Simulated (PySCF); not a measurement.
C₃H₁₀NPSi₂

The calculation's input:

```
{"job": {"kind": "nmr", "xc": "PBE0", "basis": "pcSseg-1", "solvent": "chloroform", "every": 1, "pop": false}, "charge": 0, "multiplicity": 1}
C     -2.407662    -1.179416    -0.210405
Si    -0.899069    -1.135150     0.938041
Si     0.530634     0.580621     0.229539
C      1.588121     0.144935    -1.312654
P      1.872687     1.424866     1.898537
C     -0.477954     2.052385    -0.358229
N     -1.134992     2.925576    -0.704931
H     -2.121244    -1.401790    -1.234649
H     -2.924712    -0.223603    -0.215842
H     -3.120519    -1.937150     0.101031
H     -0.210700    -2.434791     0.876376
H     -1.346750    -0.948095     2.322702
H      2.209809     0.981404    -1.625638
H      0.959794    -0.129344    -2.156092
H      2.245958    -0.695749    -1.103716
H      2.686371     1.794023     0.836396
H      2.518717     0.208633     1.707952
```

Run with:

```sh
OMP_NUM_THREADS=1 python ens_run.py task.json out
```

Geometry: GFN2-xTB, coordinate held.

All numbers below come from PBE0/pcSseg-1, SCF density, in a chloroform solvent model, non-relativistic (PySCF 2.14.0).

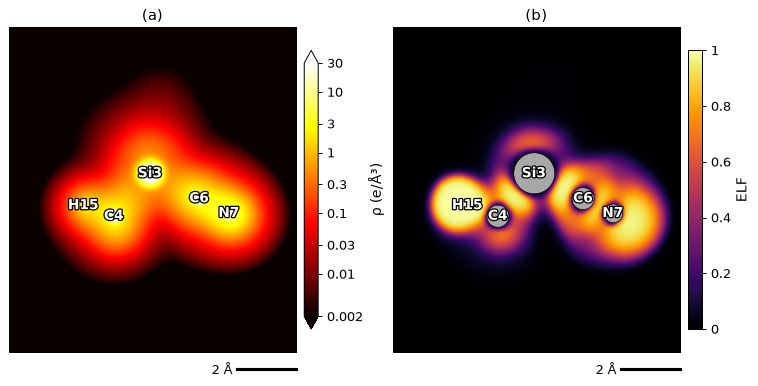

Figure 1. (a) electron density; (b) ELF on the plane of atoms C4, Si3 and C6. Grey discs cover the atomic cores in the ELF map.

What do the fields say about this system?

- The section cuts through Si, C, N and H sites.
- C–N (1.15 Å): the density is about 3.6 e/Å³ at the midpoint; the ELF peaks at about 0.85 between the atoms; a short, multiple covalent bond.
- C–Si (1.88 Å): the density is about 0.86 e/Å³ at the midpoint; the ELF peaks at about 1 between the atoms (a covalent bond).
- C–H (1.09 Å): ρ at the midpoint is about 1.9 e/Å³; the ELF climbs to about 1 towards the hydrogen, as it does in any bond to H: an ordinary covalent bond to hydrogen.
- C–Si (1.92 Å): ρ is about 0.89 e/Å³ halfway; the ELF peaks at about 0.95 between the atoms: a shared electron pair.
- The ELF also peaks beside N7, away from the bonds: lone-pair regions.

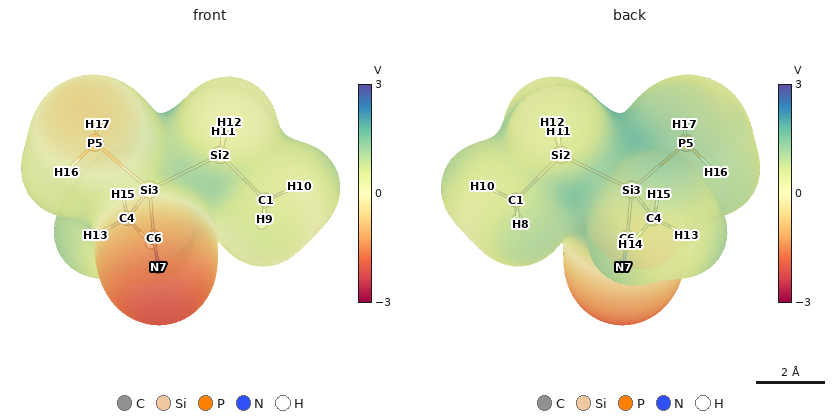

Figure 2. The molecular electrostatic potential painted on the density surface at 0.002 e/bohr³, seen from the front and from behind; the colour scale runs from red (negative) to blue (positive).

Which sites attract a positive test charge, and which a negative one?

A positive charge is drawn to the negative regions and a negative charge to the positive ones. The most negative region (about −2.1 V) lies over N7, the most positive (about +1.7 V) over Si2 and Si3. N7 is a likely acceptor of a hydrogen bond.

How polar is the molecule by this calculation?

Its dipole moment is 5.14 D.

Timing: the PBE0/pcSseg-1 NMR shielding run behind this (17 atoms in its input) took 57 s (wall time) on one thread of Arm Neoverse N1, with a peak memory of 1 GiB. The host was shared with other jobs.
